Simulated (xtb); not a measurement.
Geometry relaxation of C2H5OZn (part 2 of 4)

The same run, continued: C2H5OZn, multiplicity 2; GFN2-xTB (xtb 6.7.1). 

Geometry of the input (Å):
```
C  -0.7187  0.7194  0.9697
O  -0.1242  -0.3158  0.2249
C  0.6212  0.1446  -0.9291
Zn 0.8600  -1.8189  -1.0501
H  -1.2525  0.2576  1.7994
H  0.0416  1.4069  1.3608
H  1.4069  0.8300  -0.5926
H  -0.0505  0.7146  -1.5802
H  0.6413  -3.2261  -0.5554
```

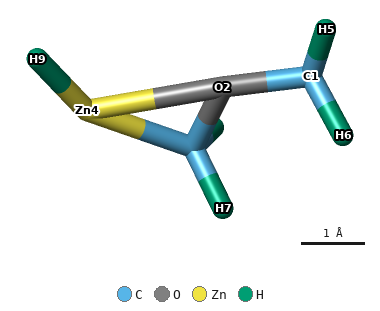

*The starting structure (stick view, seen at a tilt; atoms are numbered from 1 in the order of the input). Sticks mark near contacts.*

### What the program printed, continued
```
 iter      E             dE          RMSdq      gap      omega  full diag
   1    -11.4204907 -0.114205E+02  0.146E-01    2.54       0.0  T
   2    -11.4204925 -0.178475E-05  0.895E-02    2.53       1.0  T
   3    -11.4204758  0.166723E-04  0.497E-02    2.53       1.0  T
   4    -11.4204954 -0.195708E-04  0.351E-03    2.53       9.5  T
   5    -11.4204955 -0.612005E-07  0.171E-03    2.53      19.5  T
   6    -11.4204955 -0.391051E-08  0.384E-04    2.53      86.7  T
   7    -11.4204955 -0.283503E-09  0.156E-04    2.53     213.4  T
     SCC iter.                  ...        0 min,  0.001 sec
     gradient                   ...        0 min,  0.000 sec
 * total energy  :   -11.3264294 Eh     change       -0.5219224E-04 Eh
   gradient norm :     0.0019393 Eh/α   predicted    -0.3581581E-04 ( -31.38%)
   displ. norm   :     0.1413092 α      lambda       -0.6083940E-04
   maximum displ.:     0.0953093 α      in ANC's #2, #3, #5, ...

........................................................................
.............................. CYCLE    8 ..............................
........................................................................

 iter      E             dE          RMSdq      gap      omega  full diag
   1    -11.4199074 -0.114199E+02  0.239E-01    2.52       0.0  T
   2    -11.4199099 -0.251344E-05  0.145E-01    2.52       1.0  T
   3    -11.4198643  0.456236E-04  0.810E-02    2.51       1.0  T
   4    -11.4199173 -0.530108E-04  0.491E-03    2.52       6.8  T
   5    -11.4199174 -0.432653E-07  0.256E-03    2.52      13.0  T
   6    -11.4199174 -0.140397E-07  0.584E-04    2.52      57.0  T
   7    -11.4199174 -0.323858E-09  0.175E-04    2.52     190.8  T
     SCC iter.                  ...        0 min,  0.001 sec
     gradient                   ...        0 min,  0.000 sec
 * total energy  :   -11.3264608 Eh     change       -0.3137759E-04 Eh
   gradient norm :     0.0040149 Eh/α   predicted    -0.3068911E-04 (  -2.19%)
   displ. norm   :     0.0275214 α      lambda       -0.2314020E-04
   maximum displ.:     0.0171197 α      in ANC's #4, #2, #5, ...

........................................................................
.............................. CYCLE    9 ..............................
........................................................................

 iter      E             dE          RMSdq      gap      omega  full diag
   1    -11.4202499 -0.114202E+02  0.457E-02    2.53       0.0  T
   2    -11.4202502 -0.249309E-06  0.295E-02    2.53       1.1  T
   3    -11.4202484  0.184156E-05  0.172E-02    2.53       1.9  T
   4    -11.4202507 -0.230035E-05  0.145E-03    2.53      22.9  T
   5    -11.4202507 -0.889237E-08  0.837E-04    2.53      39.8  T
   6    -11.4202507 -0.124889E-08  0.134E-04    2.53     247.9  T
     SCC iter.                  ...        0 min,  0.000 sec
     gradient                   ...        0 min,  0.000 sec
 * total energy  :   -11.3264762 Eh     change       -0.1538839E-04 Eh
   gradient norm :     0.0018313 Eh/α   predicted    -0.1158000E-04 ( -24.75%)
   displ. norm   :     0.0220723 α      lambda       -0.1040230E-04
   maximum displ.:     0.0126869 α      in ANC's #1, #3, #4, ...

........................................................................
.............................. CYCLE   10 ..............................
........................................................................

 iter      E             dE          RMSdq      gap      omega  full diag
   1    -11.4200791 -0.114201E+02  0.479E-02    2.54       0.0  T
   2    -11.4200795 -0.422118E-06  0.316E-02    2.54       1.1  T
   3    -11.4200777  0.186215E-05  0.180E-02    2.54       1.9  T
   4    -11.4200801 -0.241418E-05  0.198E-03    2.54      16.8  T
   5    -11.4200801 -0.225431E-07  0.971E-04    2.54      34.3  T
   6    -11.4200801 -0.156581E-08  0.270E-04    2.54     123.3  T
     SCC iter.                  ...        0 min,  0.000 sec
     gradient                   ...        0 min,  0.000 sec
 * total energy  :   -11.3264832 Eh     change       -0.6948350E-05 Eh
   gradient norm :     0.0022228 Eh/α   predicted    -0.5200271E-05 ( -25.16%)
   displ. norm   :     0.0128542 α      lambda       -0.4716291E-05
   maximum displ.:     0.0092883 α      in ANC's #2, #1, #3, ...

........................................................................
.............................. CYCLE   11 ..............................
........................................................................

 iter      E             dE          RMSdq      gap      omega  full diag
   1    -11.4201481 -0.114201E+02  0.229E-02    2.54       0.0  T
   2    -11.4201481 -0.193137E-07  0.138E-02    2.54       2.4  T
   3    -11.4201478  0.284060E-06  0.630E-03    2.54       5.3  T
   4    -11.4201482 -0.319506E-06  0.537E-04    2.54      62.1  T
   5    -11.4201482 -0.570539E-09  0.328E-04    2.54     101.5  T
     SCC iter.                  ...        0 min,  0.000 sec
     gradient                   ...        0 min,  0.000 sec
 * total energy  :   -11.3264874 Eh     change       -0.4196349E-05 Eh
   gradient norm :     0.0016341 Eh/α   predicted    -0.2358423E-05 ( -43.80%)
   displ. norm   :     0.1254483 α      lambda       -0.2410732E-04
   maximum displ.:     0.1001402 α      in ANC's #2, #1, #3, ...

........................................................................
.............................. CYCLE   12 ..............................
........................................................................

 iter      E             dE          RMSdq      gap      omega  full diag
   1    -11.4200468 -0.114200E+02  0.212E-01    2.56       0.0  T
   2    -11.4200482 -0.148611E-05  0.127E-01    2.57       1.0  T
   3    -11.4200246  0.236710E-04  0.577E-02    2.58       1.0  T
   4    -11.4200512 -0.266298E-04  0.477E-03    2.57       7.0  T
   5    -11.4200512 -0.304191E-07  0.289E-03    2.57      11.5  T
   6    -11.4200512 -0.144233E-07  0.496E-04    2.57      67.2  T
   7    -11.4200512 -0.402522E-09  0.167E-04    2.57     199.4  T
     SCC iter.                  ...        0 min,  0.001 sec
     gradient                   ...        0 min,  0.000 sec
 * total energy  :   -11.3265046 Eh     change       -0.1721794E-04 Eh
   gradient norm :     0.0026418 Eh/α   predicted    -0.1213703E-04 ( -29.51%)
   displ. norm   :     0.0237880 α      lambda       -0.1053883E-04
   maximum displ.:     0.0153975 α      in ANC's #2, #4, #1, ...

........................................................................
.............................. CYCLE   13 ..............................
........................................................................

 iter      E             dE          RMSdq      gap      omega  full diag
   1    -11.4202485 -0.114202E+02  0.377E-02    2.57       0.0  T
   2    -11.4202486 -0.106792E-06  0.231E-02    2.57       1.4  T
   3    -11.4202473  0.125024E-05  0.149E-02    2.58       2.2  T
   4    -11.4202489 -0.157687E-05  0.132E-03    2.58      25.2  T
   5    -11.4202489 -0.111005E-09  0.777E-04    2.58      42.9  T
   6    -11.4202489 -0.128195E-08  0.141E-04    2.58     237.2  T
     SCC iter.                  ...        0 min,  0.000 sec
     gradient                   ...        0 min,  0.000 sec
 * total energy  :   -11.3265138 Eh     change       -0.9222852E-05 Eh
   gradient norm :     0.0019754 Eh/α   predicted    -0.5273137E-05 ( -42.83%)
   displ. norm   :     0.1789063 α      lambda       -0.3382660E-04
   maximum displ.:     0.1378427 α      in ANC's #2, #4, #1, ...

........................................................................
.............................. CYCLE   14 ..............................
........................................................................

 iter      E             dE          RMSdq      gap      omega  full diag
   1    -11.4201158 -0.114201E+02  0.272E-01    2.60       0.0  T
   2    -11.4201195 -0.372191E-05  0.163E-01    2.61       1.0  T
   3    -11.4200692  0.503043E-04  0.857E-02    2.62       1.0  T
   4    -11.4201270 -0.578157E-04  0.768E-03    2.61       4.3  T
   5    -11.4201271 -0.198488E-07  0.459E-03    2.61       7.3  T
   6    -11.4201271 -0.316079E-07  0.907E-04    2.61      36.8  T
   7    -11.4201271 -0.193250E-08  0.306E-04    2.61     108.9  T
     SCC iter.                  ...        0 min,  0.001 sec
     gradient                   ...        0 min,  0.000 sec
 * total energy  :   -11.3265256 Eh     change       -0.1179191E-04 Eh
   gradient norm :     0.0038884 Eh/α   predicted    -0.1715523E-04 (  45.48%)
   displ. norm   :     0.0451532 α      lambda       -0.2044670E-04
   maximum displ.:     0.0338492 α      in ANC's #2, #1, #3, ...

........................................................................
.............................. CYCLE   15 ..............................
........................................................................

 iter      E             dE          RMSdq      gap      omega  full diag
   1    -11.4205943 -0.114206E+02  0.837E-02    2.60       0.0  T
   2    -11.4205946 -0.282444E-06  0.508E-02    2.60       1.0  T
   3    -11.4205894  0.514845E-05  0.273E-02    2.60       1.2  T
   4    -11.4205953 -0.591113E-05  0.188E-03    2.60      17.7  T
   5    -11.4205953 -0.351157E-08  0.119E-03    2.60      28.1  T
   6    -11.4205954 -0.178460E-08  0.129E-04    2.60     257.6  T
   7    -11.4205954 -0.531681E-10  0.609E-05    2.60     547.6  T
     SCC iter.                  ...        0 min,  0.001 sec
     gradient                   ...        0 min,  0.000 sec
 * total energy  :   -11.3265363 Eh     change       -0.1075370E-04 Eh
   gradient norm :     0.0015275 Eh/α   predicted    -0.1024394E-04 (  -4.74%)
   displ. norm   :     0.0207110 α      lambda       -0.5380093E-05
   maximum displ.:     0.0185537 α      in ANC's #2, #10, #3, ...

........................................................................
.............................. CYCLE   16 ..............................
........................................................................

 iter      E             dE          RMSdq      gap      omega  full diag
   1    -11.4204780 -0.114205E+02  0.305E-02    2.59       0.0  T
   2    -11.4204781 -0.847896E-07  0.191E-02    2.59       1.7  T
   3    -11.4204773  0.780484E-06  0.130E-02    2.59       2.6  T
   4    -11.4204784 -0.111553E-05  0.830E-04    2.59      40.2  T
   5    -11.4204784 -0.239604E-09  0.310E-04    2.59     107.5  T
   6    -11.4204784 -0.944684E-10  0.107E-04    2.59     311.7  T
     SCC iter.                  ...        0 min,  0.000 sec
     gradient                   ...        0 min,  0.000 sec
 * total energy  :   -11.3265414 Eh     change       -0.5021783E-05 Eh
   gradient norm :     0.0003569 Eh/α   predicted    -0.2689598E-05 ( -46.44%)
   displ. norm   :     0.0492729 α      lambda       -0.3406754E-05
   maximum displ.:     0.0413891 α      in ANC's #2, #4, #5, ...

........................................................................
.............................. CYCLE   17 ..............................
........................................................................

 iter      E             dE          RMSdq      gap      omega  full diag
   1    -11.4203903 -0.114204E+02  0.774E-02    2.59       0.0  T
   2    -11.4203905 -0.233684E-06  0.458E-02    2.59       1.0  T
   3    -11.4203905 -0.380870E-08  0.305E-03    2.59      10.9  T
   4    -11.4203906 -0.411073E-07  0.113E-03    2.60      29.5  T
   5    -11.4203906  0.741828E-09  0.599E-04    2.59      55.6  T
   6    -11.4203906 -0.138148E-08  0.310E-04    2.60     107.4  T
     SCC iter.                  ...        0 min,  0.000 sec
     gradient                   ...        0 min,  0.000 sec
 * total energy  :   -11.3265449 Eh     change       -0.3514330E-05 Eh
   gradient norm :     0.0005866 Eh/α   predicted    -0.1705616E-05 ( -51.47%)
   displ. norm   :     0.0421272 α      lambda       -0.1763230E-05
   maximum displ.:     0.0354852 α      in ANC's #2, #4, #1, ...

   *** GEOMETRY OPTIMIZATION CONVERGED AFTER 17 ITERATIONS ***

------------------------------------------------------------------------
 total energy gain   :        -0.0088203 Eh       -5.5348 kcal/mol
 total RMSD          :         0.2941775 a0        0.1557 Å
 total power (kW/mol):        -1.3622129 (step)-1070.8346 (real)
------------------------------------------------------------------------

 ANCopt (total)                0 d,  0 h,  0 min,  0.022 sec
 optimizer setup                ...        0 min,  0.000 sec (  0.162%)
 model hessian                  ...        0 min,  0.000 sec (  1.081%)
 ANC generation                 ...        0 min,  0.000 sec (  0.376%)
 coordinate transformation      ...        0 min,  0.000 sec (  0.142%)
 single point calculation       ...        0 min,  0.020 sec ( 92.042%)
 optimization log               ...        0 min,  0.000 sec (  1.254%)
 hessian update                 ...        0 min,  0.000 sec (  0.166%)
 rational function              ...        0 min,  0.000 sec (  1.737%)

================
 final structure:
================
$coord
       -1.21705503828689        1.18434666969416        2.02016690233344      c
       -0.35624740370777       -0.60480702205214        0.38410298628620      o
        1.19314436706174        0.26136158967749       -1.69587662177264      c
        1.62195925964086       -3.45414218296701       -2.03243787317950      zn
       -2.08736349473832        0.41781490160825        3.68675413192427      h
       -0.26548924288243        2.98315792155438        2.07771762060763      h
        2.64551647104671        1.53923958864931       -0.96403664624533      h
        0.00614395183330        1.35966478436110       -2.98436498309293      h
        1.15253431654184       -6.12033893738456       -1.15804059222407      h
$eht charge=0 unpaired=1
$end

 Bond Distances (Angstroems)
 ---------------------------
C1-O2=1.3614         C1-H5=1.0744         C1-H6=1.0773         O2-C1=1.3614         O2-C3=1.4470         O2-Zn4=2.2371
C3-O2=1.4470         C3-Zn4=1.9872        C3-H7=1.0945         C3-H8=1.0942         Zn4-O2=2.2371        Zn4-C3=1.9872
Zn4-H9=1.5055        H5-C1=1.0744         H6-C1=1.0773         H7-C3=1.0945         H8-C3=1.0942         H9-Zn4=1.5055
 C  H  Rav=1.0851 sigma=0.0093  Rmin=1.0744  Rmax=1.0945     4
 O  C  Rav=1.4042 sigma=0.0428  Rmin=1.3614  Rmax=1.4470     2
 Zn H  Rav=1.5055 sigma=0.0000  Rmin=1.5055  Rmax=1.5055     1
 Zn C  Rav=1.9872 sigma=0.0000  Rmin=1.9872  Rmax=1.9872     1
 Zn O  Rav=2.2371 sigma=0.0000  Rmin=2.2371  Rmax=2.2371     1

 selected bond angles (degree)
 --------------------
H5-C1-O2=113.76                H6-C1-O2=118.43                H6-C1-H5=120.71                C3-O2-C1=116.94
Zn4-O2-C1=171.42               Zn4-O2-C3= 60.89               Zn4-C3-O2= 79.60               H7-C3-O2=108.93
H7-C3-Zn4=124.25               H8-C3-O2=108.48                H8-C3-Zn4=122.36               H8-C3-H7=107.18
C3-Zn4-O2= 39.51               H9-Zn4-O2=112.26               H9-Zn4-C3=151.75

 selected dihedral angles (degree)
 ---------------------------------
C3-O2-C1-H5=189.69            C3-O2-C1-H6=340.47            Zn4-O2-C1-H5=262.86           Zn4-O2-C1-H6= 53.65
Zn4-C3-O2-C1=170.59           H7-C3-O2-C1= 47.78            H7-C3-O2-Zn4=237.18           H8-C3-O2-C1=291.42
H8-C3-O2-Zn4=120.83           C3-Zn4-O2-C1=282.40           H9-Zn4-O2-C1=101.09           H9-Zn4-O2-C3=178.69
O2-Zn4-C3-H7=105.91           O2-Zn4-C3-H8=254.62           H9-Zn4-C3-O2=357.45           H9-Zn4-C3-H7=103.35
H9-Zn4-C3-H8=252.07
           -------------------------------------------------
          |                Final Singlepoint                |
           -------------------------------------------------
```

The xtb run behind this (9 atoms in its input) took 0.097 s of wall time on one thread of AMD EPYC 9R45 (Zen 5). The command was `xtb coord --gfn 2 --ohess -P 1 > run.log`. The host was shared with other jobs, which can slow a run.
